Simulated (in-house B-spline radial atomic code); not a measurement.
The plutonium ion Pu⁷⁷⁺ in the configuration [Ne] 3s2 3p5 (high spin). Computed with an in-house B-spline radial code: scalar-relativistic (spin-free one-electron X2C) Hartree-Fock, spin-polarised, average of configuration, Fermi nucleus, basis-set limit. Radial functions and radii carry no picture-change correction.

Wanted: the number of electrons inside radius r (solid) and the radial density 4πr²ρ (dashed).

The count levels off at 17 electrons. Half of them lie within 0.0626 bohr, 90 % within 0.169 bohr and 99 % within 0.245 bohr. The radial density has minima at 0.017 and 0.090 bohr, where the count stands at 2.0 and 10.5; these part the shells that the density resolves.

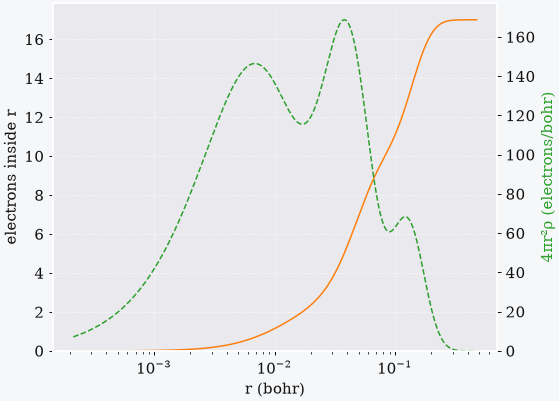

Run time: the calculation behind this took 0.29 s of wall time on one thread (processor not recorded).
